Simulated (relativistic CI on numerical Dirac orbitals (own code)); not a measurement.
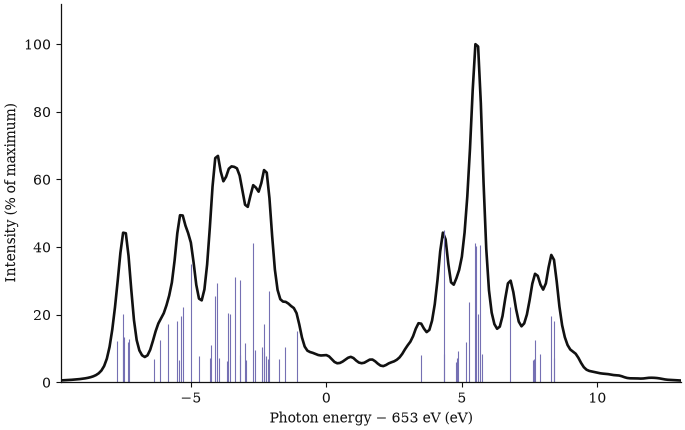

L₂,₃ X-ray absorption of Mn V (Mn⁴⁺), [Ar] 3d³, in a field of Oh symmetry with 10Dq = 30,150 cm⁻¹. Sticks are the strongest transitions, on a scale of their own. Multiplet model: relativistic Dirac–Coulomb–Breit theory, one configuration a step, Slater integrals scaled by 0.8, 80 K, Voigt broadening (Lorentzian 0.24 eV, Gaussian 0.3 eV full widths), computed with a radial Dirac CI code.

Q: What does the spectrum show?

A: The main maxima lie at 645.5 eV (44), 647.6 eV (49), 649.0 eV (67), 649.5 eV (64), 650.3 eV (58), 650.7 eV (63), 656.4 eV (17), 657.3 eV (44), 658.5 eV (100), 659.8 eV (30), 660.7 eV (32) and 661.3 eV (38), heights in % of the largest; the centroid is at 653.3 eV. The lower edge holds 0.58 of the intensity (branching ratio, edges parted at 655 eV, split at the minimum of the curve and uncertain by about 0.02), and the core spin-orbit splitting of the orbitals is 10.8 eV. The ground state has S = 1.50.

Caveat: free-ion energies, so absolute edge positions are off by a few eV from solids.
